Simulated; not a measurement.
# H₂ on a two-dimensional sheet of BAs of the honeycomb type: a line through a two-coordinate scan

Aim: follow the energy of H₂ on a two-dimensional sheet of BAs of the honeycomb type (8 atoms of substrate and one adsorbate in a 2 × 2 cell) along one coordinate, distance H9-H10, with the other held at height of the H2 axis above the plane of B1 = 0.77 Å.

Program: an electronic-structure code. Level of theory: DFT PBE+D3(BJ), scalar-relativistic, plane waves, PAW. These are calculated values, not measurements.

18 further runs of the same task are left out: 18 set aside as unsound or not needed.

### Step 1. Starting point

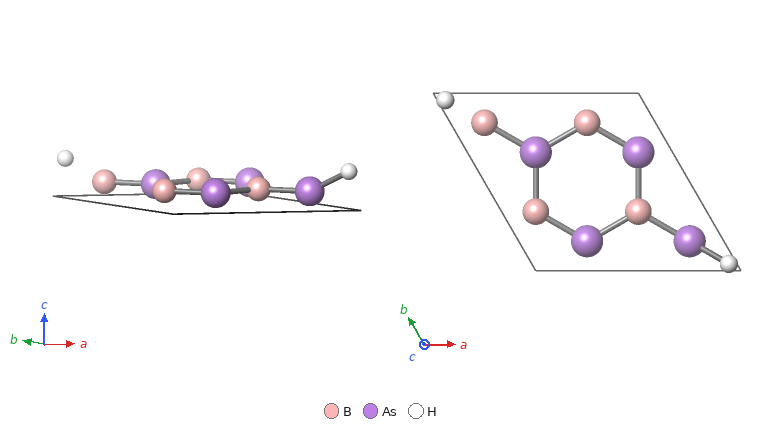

Start, viewed from the side (left, normal up) and from above (right); boron pink, arsenic purple, hydrogen white; 1×1 surface cells, with atoms on the cell's edges repeated; the outline under the slab is one cell, and the vacuum is left out.

As a file:

```
CELL_PARAMETERS angstrom
6.75052 0.00000 0.00000
-3.37526 5.84612 0.00000
0.00000 0.00000 18.00000
ATOMIC_POSITIONS crystal
B 0.16667 0.33333 0.22222
B 0.16667 0.83333 0.22222
B 0.66667 0.33333 0.22222
B 0.66667 0.83333 0.22222
As 0.33333 0.16667 0.22222
As 0.33333 0.66667 0.22222
As 0.83333 0.16667 0.22222
As 0.83333 0.66667 0.22222
H 0.96070 0.03930 0.26500
H 0.03930 0.96070 0.26500
```

This is the geometry of the first run shown, built on a cell relaxed beforehand with the same method.

### Step 2. Plan of the line

Atoms count from 1 in the order of the input.

H2 lies flat over one site of a rigid substrate while its bond length and height are varied.

First coordinate, distance H9-H10: 8 values from 0.650 to 2.650 Å. Second coordinate, height of the H2 axis above the plane of B1: 9 values from 0.45 to 3.60 Å.

Nothing else is relaxed. Points are written as (first, second).

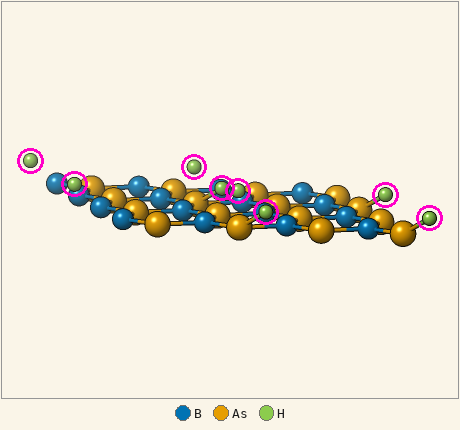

The geometry at (0.919 Å, 0.77 Å). Rings mark the moved atoms.

### Step 3. Grid point (0.919 Å, 0.77 Å)

The cell repeats along c, and a dipole correction in the vacuum removes the field between the copies.

input.yaml reads:

```yaml
crystal:
  lattice:
    - [6.7505164773, 1.0e-10, 0.0]
    - [-3.3752582387, 5.8461187579, 0.0]
    - [0.0, 0.0, 18.0]
  atoms:
    - { symbol: B, position: [0.1666666667, 0.3333333333, 0.2222222222] }
    - { symbol: B, position: [0.1666666667, 0.8333333333, 0.2222222222] }
    - { symbol: B, position: [0.6666666667, 0.3333333333, 0.2222222222] }
    - { symbol: B, position: [0.6666666667, 0.8333333333, 0.2222222222] }
    - { symbol: As, position: [0.3333333333, 0.1666666667, 0.2222222222] }
    - { symbol: As, position: [0.3333333333, 0.6666666667, 0.2222222222] }
    - { symbol: As, position: [0.8333333333, 0.1666666667, 0.2222222222] }
    - { symbol: As, position: [0.8333333333, 0.6666666667, 0.2222222222] }
    - { symbol: H, position: [0.960700422, 0.039299578, 0.265] }
    - { symbol: H, position: [1.039299578, -0.039299578, 0.265] }
basis:
  ecutwfc: 420
kpoints:
  mp_grid: { grid: [6, 6, 1] }
hamiltonian:
  xc: pbe
  dispersion: d3bj
scf:
  occupations: { method: gaussian, width: 0.05 }
output:
  forces: true
  eigenvalues: true
efield:
  axis: 3
  dipole_correction: true
  ramp_width: 0.04
```

On the command line:

```sh
dft run input.yaml --threads 1 --pin off --max-ram 3072MiB --backend cpu --events-out ev --progress --plain --runs-dir out
```

Log, shortened:

```text
Warning: RAYON_NUM_THREADS=1 ignored (pool sized by the plan → 1); use --threads N
[...]
Pseudopotentials: kind: paw
Pseudopotential: B, paw, valence charge 3, recommended cutoff 420 eV (normal), B.paw
Pseudopotential: As, paw, valence charge 15, recommended cutoff 420 eV (normal), As.paw
Pseudopotential: H, paw, valence charge 1, recommended cutoff 420 eV (normal), H.paw
Functional definition: PBE
[...]
Crystal: 10 atoms, lattice volume = 710.358 Å³
Basis set: ecut = 420 eV, 13885 PW (Γ), exchange–correlation on 96×96×250 points (8 copies of the dense FFT grid, shifted against one another)
Bands: 47, of which v1, the nominal top of the filled ones, is band 37 counted from 1 (36 counted from 0)
Symmetry: 2 space group operations
Space group: Cm (ITA 8), of the structure as read, at distance tolerance 8.9e-5 Å
k-points: 13 of 36 (time reversal used)
[...]
SCF iter   1: F=—  HF=-20074.767007 eV  |F-HF|=—  |Δ(HF+E_count)|=         —  Δρ=4.95e-3  dr2=2.52e-1  ethr=1.77e-3  p=0.066 e·Å  D=1.69e-2 V/Å  ΔV_dip=-0.30 eV  dr2_dipole=1.48e-3  V_vac-E_F(+/−)=4.58/4.88 eV  ⟨swp⟩=7.8  Hψ=2643  notcnv=0  defer=9
[...]
SCF iter   8: F=-20074.699315 eV  HF=-20074.699314 eV  |F-HF|=1.06e-7  |Δ(HF+E_count)|=   1.10e-7  Δρ=2.93e-6  dr2=7.14e-8  ethr=1.35e-10  p=0.027 e·Å  D=6.93e-3 V/Å  ΔV_dip=-0.12 eV  dr2_dipole=1.10e-9  V_vac-E_F(+/−)=4.37/4.49 eV  ⟨swp⟩=15.7  Hψ=3369  notcnv=0
[...]
SCF converged after 8 iterations
Free energy (F): -20074.699315 eV
[...]
E sigma→0 (E₀):  -20074.699315 eV
Entropy (-TS):   -0.000000 eV (-0.000 meV/atom)
Fermi energy:    -1.979460 eV
Dipole field:    D = 0.006909 V/Å  (p = 0.027122 e·Å, saw-weighted, corrected)
Work function:   Φ+ = 4.3690 eV   Φ− = 4.4933 eV
Levels:          The Fermi level and band energies are counted from a zero that moves with the ramp; work functions are not
[...]
--- Forces (eV/Å), atoms counted from 1 ---
  atom   1  B      0.12949575     0.76584894    -0.32482440
  atom   2  B      0.31550751    -0.18215834    -0.23615212
  atom   3  B     -0.19913982     0.11497343    -0.45621210
  atom   4  B     -0.59849676    -0.49507108    -0.32482440
  atom   5  As     1.18658692     1.00045126    -0.52231729
  atom   6  As     0.14950637    -0.08631754    -0.35814781
  atom   7  As    -1.60906545     0.92899437    -0.96236808
  atom   8  As    -0.27312274    -1.52784004    -0.52231729
[...]
--- Band table (eV; the first three rows and the last of 13) ---
[...]
```

Run time: 39 s. Hardware: 1 thread of Arm Neoverse V1, shared host; peak memory 0.81 GiB.

From the log: gap on the mesh 0.34 eV (a mesh can miss band crossings, so it may be none); dipole along +c 0.027 e·Å per cell.

### Step 4. Grid point (1.181 Å, 0.77 Å)

input.yaml: that of step 3 with these lines changed.

```diff
@@ -14,4 +14,4 @@
     - { symbol: As, position: [0.8333333333, 0.6666666667, 0.2222222222] }
-    - { symbol: H, position: [0.960700422, 0.039299578, 0.265] }
-    - { symbol: H, position: [1.039299578, -0.039299578, 0.265] }
+    - { symbol: H, position: [0.9494964074, 0.0505035926, 0.265] }
+    - { symbol: H, position: [1.0505035926, -0.0505035926, 0.265] }
 basis:
```

On the command line:

```sh
dft run input.yaml --threads 1 --pin off --max-ram 3072MiB --backend cpu --events-out ev --progress --plain --runs-dir out
```

Log, shortened:

```text
Warning: RAYON_NUM_THREADS=1 ignored (pool sized by the plan → 1); use --threads N
[...]
[... 5 set-up lines as earlier in the session ...]
[...]
Crystal: 10 atoms, lattice volume = 710.358 Å³
Basis set: ecut = 420 eV, 13885 PW (Γ), exchange–correlation on 96×96×250 points (8 copies of the dense FFT grid, shifted against one another)
Bands: 47, of which v1, the nominal top of the filled ones, is band 37 counted from 1 (36 counted from 0)
[... 2 set-up lines as earlier in the session ...]
k-points: 13 of 36 (time reversal used)
[...]
SCF converged after 9 iterations
Free energy (F): -20073.919415 eV
[...]
E sigma→0 (E₀):  -20073.919415 eV
Entropy (-TS):   -0.000001 eV (-0.000 meV/atom)
Fermi energy:    -1.547268 eV
Dipole field:    D = 0.009386 V/Å  (p = 0.036846 e·Å, saw-weighted, corrected)
Work function:   Φ+ = 3.9232 eV   Φ− = 4.0921 eV
Levels:          The Fermi level and band energies are counted from a zero that moves with the ramp; work functions are not
[...]
--- Forces (eV/Å), atoms counted from 1 ---
  atom   1  B      0.25116418     0.60949805    -0.36028143
  atom   2  B     -0.27791107     0.16045203    -0.05882777
  atom   3  B     -0.33196245     0.19165861    -0.24049228
  atom   4  B     -0.40225870    -0.52226358    -0.36028143
  atom   5  As     1.06390946     1.10822222    -0.67320077
  atom   6  As     0.26572307    -0.15341529    -0.26378155
  atom   7  As    -1.76612580     1.01967321    -1.50173555
  atom   8  As    -0.42779387    -1.47548373    -0.67320077
[...]
--- Band table (eV; the first three rows and the last of 13) ---
[...]
```

Run time: 39 s. Hardware: 1 thread of Arm Neoverse V1, shared host; peak memory 0.81 GiB.

Read from this run: gap on the mesh 0.30 eV (a mesh can miss band crossings, so it may be none); dipole along +c 0.037 e·Å per cell.

### Step 5. The run at (1.495 Å, 0.77 Å)

input.yaml: that of step 4 with these lines changed.

```diff
@@ -14,4 +14,4 @@
     - { symbol: As, position: [0.8333333333, 0.6666666667, 0.2222222222] }
-    - { symbol: H, position: [0.9494964074, 0.0505035926, 0.265] }
-    - { symbol: H, position: [1.0505035926, -0.0505035926, 0.265] }
+    - { symbol: H, position: [0.9360686952, 0.0639313048, 0.265] }
+    - { symbol: H, position: [1.0639313048, -0.0639313048, 0.265] }
 basis:
```

On the command line:

```sh
dft run input.yaml --threads 1 --pin off --max-ram 3072MiB --backend cpu --events-out ev --progress --plain --runs-dir out
```

Log, shortened:

```text
Warning: RAYON_NUM_THREADS=1 ignored (pool sized by the plan → 1); use --threads N
[...]
[... 5 set-up lines as earlier in the session ...]
[...]
Crystal: 10 atoms, lattice volume = 710.358 Å³
Basis set: ecut = 420 eV, 13885 PW (Γ), exchange–correlation on 96×96×250 points (8 copies of the dense FFT grid, shifted against one another)
Bands: 47, of which v1, the nominal top of the filled ones, is band 37 counted from 1 (36 counted from 0)
[... 2 set-up lines as earlier in the session ...]
k-points: 13 of 36 (time reversal used)
[...]
SCF converged after 8 iterations
Free energy (F): -20073.341440 eV
[...]
E sigma→0 (E₀):  -20073.340297 eV
Entropy (-TS):   -0.002287 eV (-0.229 meV/atom)
Fermi energy:    -1.245288 eV
Dipole field:    D = 0.014624 V/Å  (p = 0.057408 e·Å, saw-weighted, corrected)
Work function:   Φ+ = 3.5839 eV   Φ− = 3.8471 eV
Levels:          The Fermi level and band energies are counted from a zero that moves with the ramp; work functions are not
[...]
--- Forces (eV/Å), atoms counted from 1 ---
  atom   1  B      0.59998131     0.50242176    -0.46667773
  atom   2  B     -0.76651854     0.44254968     0.09142931
  atom   3  B     -0.35723053     0.20624714     0.19870389
  atom   4  B     -0.13511935    -0.77080994    -0.46667773
  atom   5  As     0.84107781     1.37858911    -0.94038842
  atom   6  As     0.31139822    -0.17978585    -0.07844001
  atom   7  As    -2.74456146     1.58457330    -2.78567320
  atom   8  As    -0.77335428    -1.41768930    -0.94038842
[...]
--- Band table (eV; the first three rows and the last of 13) ---
[...]
```

Run time: 30 s. Hardware: 1 thread of Arm Neoverse V1, shared host; peak memory 0.8 GiB.

Read from this run: work function 3.58 eV (top face), 3.85 eV (bottom face); dipole along +c 0.057 e·Å per cell.

### Step 6. The run at (1.849 Å, 0.77 Å)

input.yaml: that of step 5 with these lines changed.

```diff
@@ -14,4 +14,4 @@
     - { symbol: As, position: [0.8333333333, 0.6666666667, 0.2222222222] }
-    - { symbol: H, position: [0.9360686952, 0.0639313048, 0.265] }
-    - { symbol: H, position: [1.0639313048, -0.0639313048, 0.265] }
+    - { symbol: H, position: [0.9209304465, 0.0790695535, 0.265] }
+    - { symbol: H, position: [1.0790695535, -0.0790695535, 0.265] }
 basis:
```

On the command line:

```sh
dft run input.yaml --threads 1 --pin off --max-ram 3072MiB --backend cpu --events-out ev --progress --plain --runs-dir out
```

Log, shortened:

```text
Warning: RAYON_NUM_THREADS=1 ignored (pool sized by the plan → 1); use --threads N
[...]
[... 5 set-up lines as earlier in the session ...]
[...]
Crystal: 10 atoms, lattice volume = 710.358 Å³
Basis set: ecut = 420 eV, 13885 PW (Γ), exchange–correlation on 96×96×250 points (8 copies of the dense FFT grid, shifted against one another)
Bands: 47, of which v1, the nominal top of the filled ones, is band 37 counted from 1 (36 counted from 0)
[... 2 set-up lines as earlier in the session ...]
k-points: 13 of 36 (time reversal used)
[...]
SCF converged after 7 iterations
Free energy (F): -20072.709414 eV
[...]
E sigma→0 (E₀):  -20072.708649 eV
Entropy (-TS):   -0.001530 eV (-0.153 meV/atom)
Fermi energy:    -1.254409 eV
Dipole field:    D = 0.018494 V/Å  (p = 0.072600 e·Å, saw-weighted, corrected)
Work function:   Φ+ = 3.5586 eV   Φ− = 3.8915 eV
Levels:          The Fermi level and band energies are counted from a zero that moves with the ramp; work functions are not
[...]
--- Forces (eV/Å), atoms counted from 1 ---
  atom   1  B      1.02228372     0.71617308    -0.69413152
  atom   2  B     -0.59543418     0.34377408    -0.13703449
  atom   3  B     -0.50217957     0.28993351     0.40138580
  atom   4  B     -0.10908223    -1.24341021    -0.69413152
  atom   5  As     0.76400832     1.73742407    -1.21788476
  atom   6  As     0.44387912    -0.25627373     0.02224964
  atom   7  As    -5.51398119     3.18349852    -5.74430562
  atom   8  As    -1.12264922    -1.53036265    -1.21788476
[...]
--- Band table (eV; the first three rows and the last of 13) ---
[...]
```

Wall time 29 s (1 thread of Arm Neoverse V1, shared host); peak memory 0.79 GiB.

This gives work function 3.56 eV (top face), 3.89 eV (bottom face); dipole along +c 0.073 e·Å per cell.

### Step 7. The run at (2.235 Å, 0.77 Å)

input.yaml: that of step 6 with these lines changed.

```diff
@@ -14,4 +14,4 @@
     - { symbol: As, position: [0.8333333333, 0.6666666667, 0.2222222222] }
-    - { symbol: H, position: [0.9209304465, 0.0790695535, 0.265] }
-    - { symbol: H, position: [1.0790695535, -0.0790695535, 0.265] }
+    - { symbol: H, position: [0.9044237685, 0.0955762315, 0.265] }
+    - { symbol: H, position: [1.0955762315, -0.0955762315, 0.265] }
 basis:
```

On the command line:

```sh
dft run input.yaml --threads 1 --pin off --max-ram 3072MiB --backend cpu --events-out ev --progress --plain --runs-dir out
```

Log, shortened:

```text
Warning: RAYON_NUM_THREADS=1 ignored (pool sized by the plan → 1); use --threads N
[...]
[... 5 set-up lines as earlier in the session ...]
[...]
Crystal: 10 atoms, lattice volume = 710.358 Å³
Basis set: ecut = 420 eV, 13885 PW (Γ), exchange–correlation on 96×96×250 points (8 copies of the dense FFT grid, shifted against one another)
Bands: 47, of which v1, the nominal top of the filled ones, is band 37 counted from 1 (36 counted from 0)
[... 2 set-up lines as earlier in the session ...]
k-points: 13 of 36 (time reversal used)
[...]
SCF converged after 9 iterations
Free energy (F): -20071.122666 eV
[...]
E sigma→0 (E₀):  -20071.122461 eV
Entropy (-TS):   -0.000411 eV (-0.041 meV/atom)
Fermi energy:    -1.224116 eV
Dipole field:    D = 0.020032 V/Å  (p = 0.078638 e·Å, saw-weighted, corrected)
Work function:   Φ+ = 3.5028 eV   Φ− = 3.8633 eV
Levels:          The Fermi level and band energies are counted from a zero that moves with the ramp; work functions are not
[...]
--- Forces (eV/Å), atoms counted from 1 ---
  atom   1  B      1.49184387     1.13043874    -0.98286371
  atom   2  B      0.66105457    -0.38166003    -1.53971123
  atom   3  B     -0.81645012     0.47137770     0.46193942
  atom   4  B     -0.23306673    -1.85719406    -0.98286371
  atom   5  As     0.71145516     2.10445856    -1.45114066
  atom   6  As     0.69362148    -0.40046255     0.14849787
  atom   7  As   -10.88923635     6.28690354   -12.69045807
  atom   8  As    -1.46678699    -1.66836752    -1.45114066
[...]
--- Band table (eV; the first three rows and the last of 13) ---
[...]
```

Run time: 41 s. Hardware: 1 thread of Arm Neoverse V1, shared host; peak memory 0.81 GiB.

Read from this run: gap on the mesh 0.13 eV (a mesh can miss band crossings, so it may be none); dipole along +c 0.079 e·Å per cell.

### Step 8. Results

| distance H9-H10 (Å) | step | energy (eV) | slope (eV per Å) | band gap on the k-mesh (eV) | dipole moment (e·Å) |
| --- | --- | --- | --- | --- | --- |
| 0.650 | – | 0.16 | −4.1 | 0.78 | 0.029 |
| 0.750 | – | 0.00 | 0.3 | 0.78 | 0.028 |
| 0.919 | 3 | 0.33 | 3.0 | 0.34 | 0.027 |
| 1.181 | 4 | 1.11 | 2.6 | 0.30 | 0.037 |
| 1.495 | 5 | 1.69 | 1.4 | 0.00 | 0.057 |
| 1.849 | 6 | 2.32 | 2.5 | 0.00 | 0.073 |
| 2.235 | 7 | 3.91 | 6.1 | 0.13 | 0.079 |

Energies count from the lowest point of the line. Rows without a step come from runs not printed here or follow by symmetry. Slopes come from the forces (and the stress, where the cell changes), not from differences of energies.

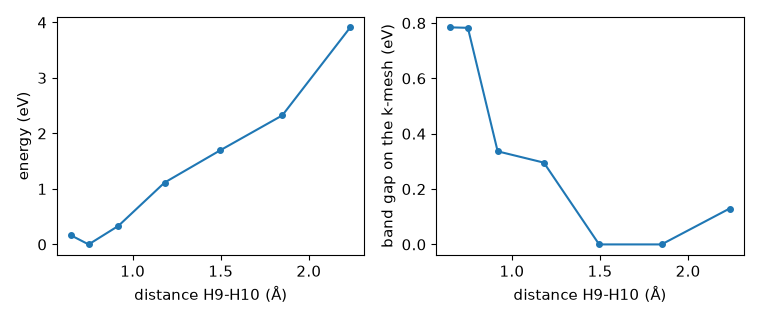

Energy and band gap on the k-mesh along the line.

What this shows: Along the line the energy is lowest at 0.750 Å. The highest point computed, at 2.235 Å, lies 3.91 eV above the lowest. The gap on the mesh reads zero on part of the line; semilocal functionals close small gaps early. This is one cut through a surface in two coordinates; the map's lowest point lies off it. The gap on the mesh closes on part of the grid. The runs have no spin polarisation; an open-shell atom or a torn bond's fragment regains its moment more than about 2.3 Å from its partners, so points where that holds lie too high, by up to some tenths of an eV; an intact closed-shell molecule is not affected. Where forces pass 15 eV/Å atoms stand far too close, the PAW spheres overlap strongly and those numbers are rough.
